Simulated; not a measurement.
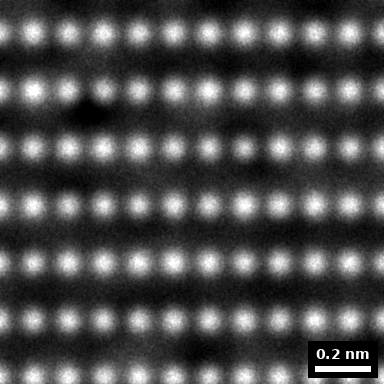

HAADF-like image of Cu (Fm-3m, No. 225) along [211]. The image is simulated as a sum over atoms of Z^1.6, blurred by a 0.74 Å probe (no channelling). The probe carries 25 % of its weight in a tail 2.5 times as wide. Shot noise and the speckle of an amorphous layer were added. Atomic positions: a calculation's starting geometry.

Q: Describe what the image shows.

A: The columns repeat on a rectangular net of 1.28 × 2.09 Å (plane group p2mm). All columns are alike (Cu). The shortest distance between visible columns is 1.28 Å in projection. Along the beam the structure repeats every 4.44 Å (by the cell; the image doesn't show it).

Run time: a run of the PBE single point behind this needed 8.2 s on 2 threads (processor not recorded). The program was a development build.
